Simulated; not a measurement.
# As2S: a trial structure relaxed, part 2 of 4

Aim: relax As2S from this start, MoSi2 (C11b) type (I4/mmm, No. 139), and see where it ends.

DFT PBE, scalar-relativistic, plane waves, PAW.

**3. Coarse relaxation (candidate A)**

The input, input.yaml:

```yaml
crystal:
  lattice:
    - [-1.8296098146, 1.8296098146, 4.4882615765]
    - [1.8296098146, -1.8296098146, 4.4882615765]
    - [1.8296098146, 1.8296098146, -4.4882615765]
  atoms:
    - { symbol: As, position: [0.665, 0.665, 0.0] }
    - { symbol: As, position: [0.335, 0.335, 0.0] }
    - { symbol: S, position: [0.0, 0.0, 0.0] }
basis:
  ecutwfc: 420
kpoints:
  mp_grid: { grid: [6, 6, 6] }
hamiltonian:
  xc: pbe
scf:
  occupations: { method: gaussian, width: 0.1 }
  lower_state_search: "off"
output:
  forces: true
  stress: true
  eigenvalues: true
relax:
  adjacent_minimum: "off"
  f_tol: 0.04
  max_steps: 70
  cell: { stress_tol: 0.4 }
```

Launch:

```
$ dft run input.yaml --threads 1 --pin off --max-ram 2560MiB --backend cpu --events-out ev --progress --plain --runs-dir out
```

Log:

```text
Warning: RAYON_NUM_THREADS=1 ignored (pool sized by the plan → 1); use --threads N
basis.fft_grid_basis auto: the FFT boxes are laid along the combinations [[1, 0, 1], [0, 1, 1], [0, 0, 1]] of the cell's own vectors, 3.659, 3.659 and 5.181 Å long. The dense box has 25×25×36 points. Along the cell's own vectors, as sized, it would have 36×36×36, 2.07 times as many. Of the 16 symmetry operations that the crystal satisfies within crystal.symmetry.tolerance (time reversal apart; of a slab, those that keep its plane) the dense box along the cell's own vectors carries 16, and the one as laid loses 12 of those. basis.fft_grid_basis: typed keeps the cell's own vectors: state it where this run's energies or levels are differenced outside the engine with another run's, or held beside a run that keeps those vectors.
Engine: dft, x86_64-unknown-linux-gnu
Pseudopotentials: kind: paw
Pseudopotential: As, paw, valence charge 15, recommended cutoff 420 eV (normal), As.paw
Pseudopotential: S, paw, valence charge 6, recommended cutoff 420 eV (normal), S.paw
Functional definition: PBE
  parameter kappa = 0.804
  parameter beta = 0.06672455060314922
  exchange = pbe_x(kappa = kappa, mu = beta*pi^2/3)
  correlation = pbe_c(beta = beta)
Crystal: 3 atoms, lattice volume = 60.097 Å³
Basis set: ecut = 420 eV, 1203 PW (Γ), FFT grids on a1+a3, a2+a3, a3, exchange–correlation on 50×50×72 points (8 copies of the dense FFT grid, shifted against one another)
Bands: 22, of which v1, the nominal top of the filled ones, is band 18 counted from 1 (17 counted from 0)
Symmetry: 16 space group operations
Space group: I4/mmm (ITA 139), of the structure as read, at distance tolerance 3.9e-5 Å
k-points: 30 of 216
Non-local potential: As, projectors of the file, l = 0: 2, l = 1: 2, l = 2: 3, l = 3: 1
Non-local potential: S, projectors of the file, l = 0: 2, l = 1: 2, l = 2: 2
PAW form: soft (Blöchl's): semilocal exchange-correlation on the pseudo side does not see the compensation charge
PAW one-centre angular grid: As, 590 points (default); XC on 64 Gauss nodes
PAW one-centre angular grid: S, 110 points (default); XC on 64 Gauss nodes
Initial density: superposition of atomic densities (neutral atoms: chi_scale 0, normalization atom), corrected by the library's trained network
Initial wavefunctions: pseudopotential atomic-orbital guess
Functional: x = pbe(κ = 0.804, μ = 0.2195149727645171), c = pbe(β = 0.06672455060314922)
SCF iter   1: F=—  HF=-10612.585986 eV  |F-HF|=—  |Δ(HF+E_count)|=         —  Δρ=3.77e-3  dr2=1.94e-2  ethr=1.77e-3  ⟨swp⟩=5.1  Hψ=2758  notcnv=0
preconditioner: auto → Kerker (q_TF=auto, 2.505 Å⁻¹)  [metal: Δε(μ)=0.011 eV  Ē_g=8.011 eV  σ=0.100 eV  W_gap=0.06  n_scr=14 (ndim 8)  ℏωp=19.2 eV  f_vac=0.000  D(μ)=3.80/eV (n_scr^D=32)]
SCF iter   2: F=—  HF=-10612.583232 eV  |F-HF|=—  |Δ(HF+E_count)|=   2.75e-3  Δρ=2.24e-3  dr2=7.78e-3  ethr=5.39e-5  ⟨swp⟩=1.0  Hψ=900  notcnv=0
SCF iter   3: F=—  HF=-10612.582067 eV  |F-HF|=—  |Δ(HF+E_count)|=   1.16e-3  Δρ=3.72e-4  dr2=1.86e-4  ethr=2.16e-5  ⟨swp⟩=1.9  Hψ=734  notcnv=0
SCF iter   4: F=—  HF=-10612.581961 eV  |F-HF|=—  |Δ(HF+E_count)|=   1.06e-4  Δρ=2.16e-4  dr2=6.47e-5  ethr=5.16e-7  ⟨swp⟩=2.0  Hψ=1132  notcnv=0
SCF iter   5: F=—  HF=-10612.581996 eV  |F-HF|=—  |Δ(HF+E_count)|=   3.44e-5  Δρ=8.59e-5  dr2=5.17e-6  ethr=1.80e-7  ⟨swp⟩=2.0  Hψ=735  notcnv=0
SCF iter   6: F=—  HF=-10612.581994 eV  |F-HF|=—  |Δ(HF+E_count)|=   1.77e-6  Δρ=1.92e-5  dr2=2.20e-7  ethr=1.44e-8  ⟨swp⟩=2.0  Hψ=1199  notcnv=0
SCF iter   7: F=-10612.581994 eV  HF=-10612.581994 eV  |F-HF|=2.76e-9  |Δ(HF+E_count)|=   6.18e-8  Δρ=4.32e-6  dr2=9.35e-9  ethr=2.78e-10  ⟨swp⟩=4.5  Hψ=2453  notcnv=0
SCF 1 converged in 7 iterations: F = -10612.581994 eV  dr2 = 9.35e-9
relax step   1: F+E_penalty+E_count = -10612.58199399 eV  Δ(F+E_penalty+E_count) = +0.000e0 eV  max|allowed force component| = 1.040e-1 eV/Å  Δτ_max = 0.0000 Å  P = -6.007 GPa  Ω = 60.097 Å³  (7 SCF iters, dr2 threshold 1.00e-7 eV, accepted)
Crystal: 3 atoms, lattice volume = 52.212 Å³
Basis set: ecut = 420 eV, 1039 PW (Γ), FFT grids on a1+a3, a2+a3, a3, exchange–correlation on 50×50×72 points (8 copies of the dense FFT grid, shifted against one another)
Initial density: handed on by an earlier stage of this run
Initial wavefunctions: those handed on with the density
iter 1 solved again at ethr=3.66e-5 eV; its pass at ethr=3.10e-3 eV (dr2=1.32e-2 eV) is discarded
SCF iter   1: F=—  HF=-10612.662272 eV  |F-HF|=—  |Δ(HF+E_count)|=         —  Δρ=3.66e-3  dr2=1.31e-2  ethr=3.66e-5  ⟨swp⟩=1.0  Hψ=3516  notcnv=0
preconditioner: auto → Kerker (q_TF=auto, 2.564 Å⁻¹)  [metal: Δε(μ)=0.042 eV  Ē_g=8.790 eV  σ=0.100 eV  W_gap=0.23  n_scr=14 (ndim 8)  ℏωp=20.6 eV  f_vac=0.000  D(μ)=2.55/eV (n_scr^D=32)]
SCF iter   2: F=—  HF=-10612.660673 eV  |F-HF|=—  |Δ(HF+E_count)|=   1.60e-3  Δρ=2.30e-3  dr2=4.71e-3  ethr=3.63e-5  ⟨swp⟩=1.1  Hψ=662  notcnv=0
SCF iter   3: F=—  HF=-10612.659977 eV  |F-HF|=—  |Δ(HF+E_count)|=   6.96e-4  Δρ=7.22e-4  dr2=5.35e-4  ethr=1.31e-5  ⟨swp⟩=2.3  Hψ=1153  notcnv=0
SCF iter   4: F=—  HF=-10612.659796 eV  |F-HF|=—  |Δ(HF+E_count)|=   1.81e-4  Δρ=2.83e-4  dr2=4.84e-5  ethr=1.49e-6  ⟨swp⟩=2.0  Hψ=1195  notcnv=0
SCF iter   5: F=—  HF=-10612.659804 eV  |F-HF|=—  |Δ(HF+E_count)|=   8.23e-6  Δρ=6.77e-5  dr2=2.48e-6  ethr=1.35e-7  ⟨swp⟩=2.1  Hψ=924  notcnv=0
SCF iter   6: F=-10612.659804 eV  HF=-10612.659804 eV  |F-HF|=3.89e-8  |Δ(HF+E_count)|=   4.20e-7  Δρ=2.03e-5  dr2=1.96e-7  ethr=8.33e-10  ⟨swp⟩=5.3  Hψ=3051  notcnv=0
SCF 2 converged in 6 iterations: F = -10612.659804 eV  dr2 = 1.96e-7
relax step   2: F+E_penalty+E_count = -10612.65980423 eV  Δ(F+E_penalty+E_count) = -7.781e-2 eV  max|allowed force component| = 2.194e-1 eV/Å  Δτ_max = 0.0260 Å  P = +4.578 GPa  Ω = 52.212 Å³  energy of the carried Pulay correction = +9.097e-4 eV  (6 SCF iters, dr2 threshold 3.00e-7 eV, accepted)
Crystal: 3 atoms, lattice volume = 55.153 Å³
Basis set: ecut = 420 eV, 1079 PW (Γ), FFT grids on a1+a3, a2+a3, a3, exchange–correlation on 50×50×72 points (8 copies of the dense FFT grid, shifted against one another)
iter 1 solved again at ethr=9.00e-6 eV; its pass at ethr=3.10e-3 eV (dr2=3.24e-3 eV) is discarded
SCF iter   1: F=—  HF=-10612.705224 eV  |F-HF|=—  |Δ(HF+E_count)|=         —  Δρ=1.73e-3  dr2=3.21e-3  ethr=9.00e-6  ⟨swp⟩=1.0  Hψ=3458  notcnv=0
preconditioner: auto → Kerker (q_TF=auto, 2.541 Å⁻¹)  [metal: Δε(μ)=0.075 eV  Ē_g=8.491 eV  σ=0.100 eV  W_gap=0.39  n_scr=14 (ndim 8)  ℏωp=20.0 eV  f_vac=0.000  D(μ)=2.42/eV (n_scr^D=22)]
SCF iter   2: F=—  HF=-10612.704749 eV  |F-HF|=—  |Δ(HF+E_count)|=   4.76e-4  Δρ=1.00e-3  dr2=8.77e-4  ethr=8.91e-6  ⟨swp⟩=1.1  Hψ=662  notcnv=0
SCF iter   3: F=—  HF=-10612.704619 eV  |F-HF|=—  |Δ(HF+E_count)|=   1.29e-4  Δρ=3.82e-4  dr2=1.33e-4  ethr=2.44e-6  ⟨swp⟩=1.6  Hψ=895  notcnv=0
SCF iter   4: F=—  HF=-10612.704610 eV  |F-HF|=—  |Δ(HF+E_count)|=   9.60e-6  Δρ=1.35e-4  dr2=1.14e-5  ethr=3.70e-7  ⟨swp⟩=2.0  Hψ=1195  notcnv=0
SCF iter   5: F=—  HF=-10612.704611 eV  |F-HF|=—  |Δ(HF+E_count)|=   1.50e-6  Δρ=4.05e-5  dr2=7.19e-7  ethr=3.17e-8  ⟨swp⟩=2.4  Hψ=1167  notcnv=0
SCF iter   6: F=-10612.704612 eV  HF=-10612.704612 eV  |F-HF|=6.13e-9  |Δ(HF+E_count)|=   3.79e-7  Δρ=8.20e-6  dr2=4.68e-8  ethr=8.33e-10  ⟨swp⟩=5.1  Hψ=2871  notcnv=0
SCF 3 converged in 6 iterations: F = -10612.704612 eV  dr2 = 4.68e-8
relax step   3: F+E_penalty+E_count = -10612.70461175 eV  Δ(F+E_penalty+E_count) = -4.481e-2 eV  max|allowed force component| = 3.758e-1 eV/Å  Δτ_max = 0.0115 Å  P = -0.207 GPa  Ω = 55.153 Å³  energy of the carried Pulay correction = +5.558e-4 eV  (6 SCF iters, dr2 threshold 3.00e-7 eV, accepted)
[... from here on, the SCF cycles and remarks between the steps are left out ...]
relax step   4: F+E_penalty+E_count = -10612.75488079 eV  Δ(F+E_penalty+E_count) = -5.027e-2 eV  max|allowed force component| = 5.462e-1 eV/Å  Δτ_max = 0.0502 Å  P = -0.727 GPa  Ω = 55.984 Å³  energy of the carried Pulay correction = +4.591e-4 eV  (6 SCF iters, dr2 threshold 3.00e-7 eV, accepted)
relax step   5: F+E_penalty+E_count = -10612.96249699 eV  Δ(F+E_penalty+E_count) = -2.076e-1 eV  max|allowed force component| = 3.722e-1 eV/Å  Δτ_max = 0.1945 Å  P = +0.686 GPa  Ω = 57.617 Å³  energy of the carried Pulay correction = +2.729e-4 eV  (6 SCF iters, dr2 threshold 3.00e-7 eV, accepted)
relax step   6: F+E_penalty+E_count = -10613.10081222 eV  Δ(F+E_penalty+E_count) = -1.383e-1 eV  max|allowed force component| = 1.956e-2 eV/Å  Δτ_max = 0.1953 Å  P = +3.460 GPa  Ω = 59.999 Å³  energy of the carried Pulay correction = +1.061e-5 eV  (7 SCF iters, dr2 threshold 3.00e-7 eV, accepted)
relax step   7: F+E_penalty+E_count = -10613.18057653 eV  Δ(F+E_penalty+E_count) = -7.976e-2 eV  max|allowed force component| = 5.235e-2 eV/Å  Δτ_max = 0.1333 Å  P = +2.019 GPa  Ω = 64.391 Å³  energy of the carried Pulay correction = -4.469e-4 eV  (6 SCF iters, dr2 threshold 3.00e-7 eV, accepted)
relax step   8: F+E_penalty+E_count = -10613.22397459 eV  Δ(F+E_penalty+E_count) = -4.340e-2 eV  max|allowed force component| = 1.574e-1 eV/Å  Δτ_max = 0.0959 Å  P = -0.767 GPa  Ω = 69.124 Å³  energy of the carried Pulay correction = -9.051e-4 eV  (7 SCF iters, dr2 threshold 3.00e-7 eV, accepted)
relax step   9: F+E_penalty+E_count = -10613.22749033 eV  Δ(F+E_penalty+E_count) = -3.516e-3 eV  max|allowed force component| = 1.081e-1 eV/Å  Δτ_max = 0.0837 Å  P = +0.312 GPa  Ω = 70.864 Å³  energy of the carried Pulay correction = -1.065e-3 eV  (5 SCF iters, dr2 threshold 3.00e-7 eV, accepted)
relax step  10: F+E_penalty+E_count = -10613.23670022 eV  Δ(F+E_penalty+E_count) = -9.210e-3 eV  max|allowed force component| = 3.874e-2 eV/Å  Δτ_max = 0.0439 Å  P = +0.794 GPa  Ω = 71.261 Å³  energy of the carried Pulay correction = -1.101e-3 eV  (6 SCF iters, dr2 threshold 3.00e-7 eV, accepted)
relax step  11: F+E_penalty+E_count = -10613.26911022 eV  Δ(F+E_penalty+E_count) = -3.241e-2 eV  max|allowed force component| = 6.644e-2 eV/Å  Δτ_max = 0.0792 Å  P = +1.260 GPa  Ω = 72.172 Å³  energy of the carried Pulay correction = -1.183e-3 eV  (6 SCF iters, dr2 threshold 3.00e-7 eV, accepted)
relax step  12: F+E_penalty+E_count = -10613.30489337 eV  Δ(F+E_penalty+E_count) = -3.578e-2 eV  max|allowed force component| = 1.122e-1 eV/Å  Δτ_max = 0.0872 Å  P = +0.309 GPa  Ω = 75.324 Å³  energy of the carried Pulay correction = -1.457e-3 eV  (5 SCF iters, dr2 threshold 3.00e-7 eV, accepted)
relax step  13: F+E_penalty+E_count = -10613.26393085 eV  Δ(F+E_penalty+E_count) = +4.096e-2 eV  max|allowed force component| = 7.266e-1 eV/Å  Δτ_max = 0.1262 Å  P = +0.365 GPa  Ω = 78.853 Å³  energy of the carried Pulay correction = -1.750e-3 eV  (6 SCF iters, dr2 threshold 3.00e-7 eV, rejected (line search))
relax step  14: F+E_penalty+E_count = -10613.31866831 eV  Δ(F+E_penalty+E_count) = -1.377e-2 eV  max|allowed force component| = 1.011e-1 eV/Å  Δτ_max = 0.0366 Å  P = +0.058 GPa  Ω = 75.940 Å³  energy of the carried Pulay correction = -1.510e-3 eV  (8 SCF iters, accepted)
relax step  15: F+E_penalty+E_count = -10613.31942181 eV  Δ(F+E_penalty+E_count) = -7.535e-4 eV  max|allowed force component| = 1.217e-1 eV/Å  Δτ_max = 0.0456 Å  P = -0.081 GPa  Ω = 76.627 Å³  energy of the carried Pulay correction = -1.567e-3 eV  (5 SCF iters, dr2 threshold 3.00e-7 eV, accepted)
relax step  16: F+E_penalty+E_count = -10613.32204696 eV  Δ(F+E_penalty+E_count) = -2.625e-3 eV  max|allowed force component| = 6.970e-4 eV/Å  Δτ_max = 0.0191 Å  P = +0.007 GPa  Ω = 76.205 Å³  energy of the carried Pulay correction = -1.532e-3 eV  (4 SCF iters, dr2 threshold 3.00e-7 eV, accepted)
relax step  17: F+E_penalty+E_count = -10613.33437137 eV  Δ(F+E_penalty+E_count) = -1.232e-2 eV  max|allowed force component| = 4.887e-3 eV/Å  Δτ_max = 0.0000 Å  P = +0.277 GPa  Ω = 76.205 Å³  stress off target by 5.33e-1 GPa  SCF on the basis re-selected at this cell (its energy is not comparable with the rows above)  (5 SCF iters)
relax step  18: F+E_penalty+E_count = -10613.33525748 eV  Δ(F+E_penalty+E_count) = -8.861e-4 eV  max|allowed force component| = 4.120e-3 eV/Å  Δτ_max = 0.0092 Å  P = -0.019 GPa  Ω = 76.651 Å³  energy of the carried Pulay correction = -3.971e-5 eV  (4 SCF iters, dr2 threshold 3.00e-7 eV, accepted)
iter 1 solved again at ethr=2.14e-8 eV; its pass at ethr=3.10e-3 eV (dr2=7.69e-6 eV) is discarded
SCF iter   1: F=—  HF=-10613.335251 eV  |F-HF|=—  |Δ(HF+E_count)|=         —  Δρ=1.42e-5  dr2=1.24e-7  ethr=2.14e-8  ⟨swp⟩=3.0  Hψ=4610  notcnv=0
preconditioner: auto → LDOS  [insulator: Δε(μ)=0.130 eV  Ē_g=8.840 eV  σ=0.100 eV  W_gap=0.52  n_scr=16 (ndim 8)  ℏωp=17.0 eV  f_vac=0.088  D(μ)=1.34/eV (n_scr^D=10)  ε∞_Penn≈4.7  β→1.0]
SCF iter   2: F=—  HF=-10613.335297 eV  |F-HF|=—  |Δ(HF+E_count)|=   4.65e-5  Δρ=4.98e-6  dr2=2.36e-8  ethr=3.44e-10  ⟨swp⟩=2.0  Hψ=1202  notcnv=0
SCF iter   3: F=-10613.335297 eV  HF=-10613.335297 eV  |F-HF|=7.20e-10  |Δ(HF+E_count)|=   1.13e-8  Δρ=1.21e-6  dr2=1.02e-9  ethr=5.33e-12  ⟨swp⟩=3.3  Hψ=2814  notcnv=0
SCF 19 converged in 3 iterations: F = -10613.335297 eV  dr2 = 1.02e-9
relax step  19: F+E_penalty+E_count = -10613.33529727 eV  Δ(F+E_penalty+E_count) = -3.979e-5 eV  max|allowed force component| = 4.132e-3 eV/Å  Δτ_max = 0.0000 Å  P = -0.020 GPa  Ω = 76.651 Å³  stress off target by 3.01e-2 GPa  SCF on the basis re-selected at this cell (its energy is not comparable with the rows above)  (3 SCF iters)
basis re-selected at this cell: Δ(F+E_penalty+E_count) = -3.979e-5 eV, ΔP = -0.001 GPa vs the last step (what re-selecting the basis moved, of the pressure what is left beyond the Pulay correction that the steps carried, after the strain that the cell walked since its last selection, with what the two solves' SCF thresholds leave and, on support functions, any second-order correction that the steps lacked; it is no measure of the basis error at this ecutwfc). This SCF's stress stands 3.01e-2 GPa from its target on what of the cell is left free (relax.cell.stress_tol is 4.00e-1 GPa) and its largest allowed force component is 4.13e-3 eV/Å (relax.f_tol is 4.00e-2 eV/Å): within both
SCF converged after 3 iterations
Free energy (F): -10613.335297 eV
Harris-Foulkes:  -10613.335297 eV  (|F-HF|=7.20e-10)
Internal energy: -10613.328592 eV  (E = F + TS)
E sigma→0 (E₀):  -10613.331945 eV
Entropy (-TS):   -0.006705 eV (-2.235 meV/atom)
Fermi energy:    6.439262 eV
--- Per-component energies (eV) ---
  E_band       = -590.928630
  E_kinetic    = 308.761320
  E_local      = -4549.801769  (includes V_loc(G=0)·N_el)
  E_nonlocal   = -1312.818472
  E_hartree    = 2372.335527
  E_xc         = -253.758573
  E_vxc        = -243.310222  (∫ρ·V_xc dr)
  E_paw        = -4269.068972  (= ΣΔE_a)
  E_vpaw       = 461.568686  (= ΣTr[D̂ρ^β])
  E_aug_tail   = 0.000016  (compensation charges beyond the density's cutoff)
  E_ewald      = -2908.977668
  E_smearing   = -0.006705  (= −TS)
  E_closure    = 0.000000  (closes the sum)
  Σ components = -10613.335297   (vs F -10613.335297, Δ=0.00e0)
--- Forces (eV/Å), atoms counted from 1 ---
  atom   1  As     0.00000000    -0.00000000     0.00413227
  atom   2  As    -0.00000000     0.00000000    -0.00413227
  atom   3  S      0.00000000    -0.00000000    -0.00000000
  max |Σ_I F_I| component: 5.20e-18 eV/Å
--- Stress (GPa, compression-positive) ---
       -0.030069       0.000000       0.000000
        0.000000      -0.030069       0.000000
        0.000000      -0.000000       0.001429
  P = ⅓ Tr σ = -0.0196 GPa (-0.196 kbar)
--- Band table (eV; the first three rows and the last of 30) ---
  k-point 0: bands = ["-29.9022", "-29.8854", "-29.8543", "-29.8543", "-29.8523", "-29.8523", "-29.8282", "-29.8048", "-29.7677", "-29.7431", "-8.2552", "-4.4931", "-3.1800", "2.8487", "3.7185", "3.7185", "4.9718", "4.9718", "7.9848", "9.8818", "10.8352", "11.3515"]
  k-point 1: bands = ["-29.9014", "-29.8894", "-29.8563", "-29.8545", "-29.8524", "-29.8522", "-29.8139", "-29.7993", "-29.7715", "-29.7527", "-7.9684", "-4.2343", "-3.5552", "1.7731", "2.8454", "4.2314", "4.5701", "6.3117", "7.8092", "8.7565", "9.9315", "11.4618"]
  k-point 2: bands = ["-29.8981", "-29.8944", "-29.8550", "-29.8545", "-29.8535", "-29.8524", "-29.7929", "-29.7885", "-29.7792", "-29.7732", "-7.3635", "-4.2735", "-3.3860", "1.6541", "1.8005", "2.5241", "3.9037", "5.5152", "7.4110", "8.5494", "11.2317", "11.5624"]
  k-point 29: bands = ["-29.9014", "-29.8862", "-29.8542", "-29.8542", "-29.8523", "-29.8523", "-29.8282", "-29.8048", "-29.7677", "-29.7431", "-7.1534", "-7.1265", "0.0205", "1.7915", "3.1549", "3.1549", "5.3951", "6.3562", "6.3562", "9.7794", "9.7794", "10.4371"]
--- Relaxed structure (17 steps of the walk, 16 accepted, 2 SCFs on fresh bases) ---
  F+E_penalty+E_count = -10613.33529727 eV   max|allowed force component| = 4.132e-3 eV/Å   (the final SCF, on the basis selected at the relaxed cell)
  cell:  # Å, volume = 76.6508 Å³
    - [-1.912467629994101, 1.9124676299941015, 5.239244870470952]
    - [1.912467629994101, -1.9124676299941015, 5.239244870470952]
    - [1.912467629994101, 1.9124676299941015, -5.239244870470952]
  atoms:
    - { symbol: As, position: [0.784539928549569, 0.784539928549569, 1.9856562050839893e-34] }
    - { symbol: As, position: [0.21546007145043092, 0.21546007145043092, 2.098824074106915e-34] }
    - { symbol: S, position: [-1.4815921958281532e-18, -1.4815921958281536e-18, -4.207925103008216e-34] }
```

Run time: 39 s. Hardware: 1 thread of Intel Xeon Platinum 8488C (Sapphire Rapids), shared host; peak memory 0.4 GiB.

The steps of the relaxation:

```
step  energy from step 1 (eV/cell)  largest force component (eV/Å)  pressure (GPa)  volume (Å³)
   1                        0.0000                          0.1040           -6.01        60.10
   2                       -0.0778                          0.2194            4.58        52.21
   3                       -0.1226                          0.3758           -0.21        55.15
   4                       -0.1729                          0.5462           -0.73        55.98
   5                       -0.3805                          0.3722            0.69        57.62
   6                       -0.5188                          0.0196            3.46        60.00
   7                       -0.5986                          0.0523            2.02        64.39
   8                       -0.6420                          0.1574           -0.77        69.12
   9                       -0.6455                          0.1081            0.31        70.86
  10                       -0.6547                          0.0387            0.79        71.26
  11                       -0.6871                          0.0664            1.26        72.17
  12                       -0.7229                          0.1122            0.31        75.32
  13                       -0.6819                          0.7266            0.37        78.85
  14                       -0.7367                          0.1011            0.06        75.94
  15                       -0.7374                          0.1217           -0.08        76.63
  16                       -0.7401                          0.0007            0.01        76.21
  17                       -0.7524                          0.0049            0.28        76.21
  18                       -0.7533                          0.0041           -0.02        76.65
  19                       -0.7533                          0.0041           -0.02        76.65
```

Step 1 is the start. Steps 17, 19 each repeat the geometry before them on a plane-wave basis chosen anew, so the energy can jump there without any move. Step 13 was tried and not accepted.

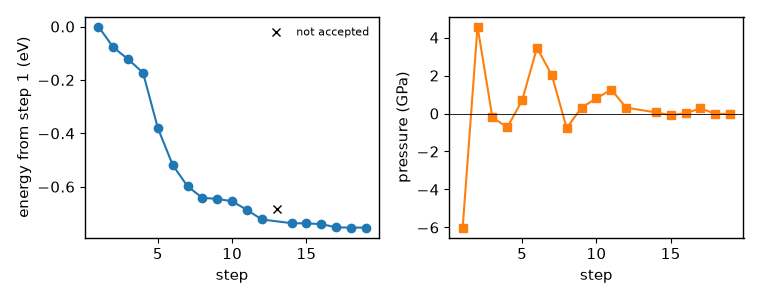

Energy and pressure along the relaxation.

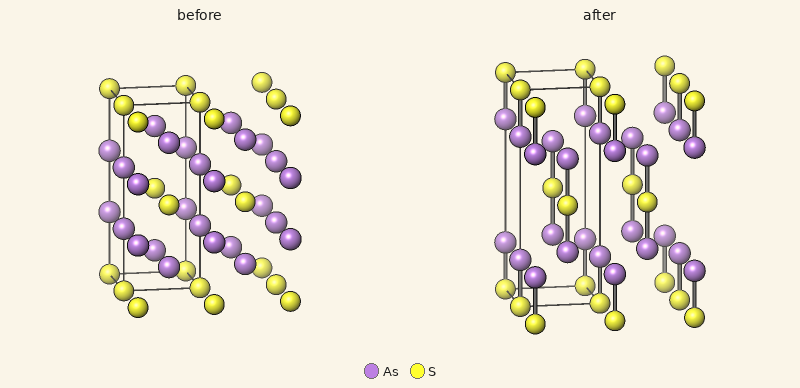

The structure before (left) and after (right) the relaxation, drawn at the same scale.

Lengths and angles in the start's conventional setting:

|  | before | after | change |
| --- | --- | --- | --- |
| a (Å) | 3.659 | 3.825 | +4.5 % |
| b (Å) | 3.659 | 3.825 | +4.5 % |
| c (Å) | 8.977 | 10.478 | +16.7 % |
| volume (Å³/atom) | 20.03 | 25.55 | +27.5 % |
| shortest distance (Å) | 2.962 | 2.258 | -23.8 % |
| space group (0.01 Å) | I4/mmm | I4/mmm | same |

Forces and stress were held to the start's 16 operations: a distortion of lower symmetry was not tested.

[end of part 2 of 4]
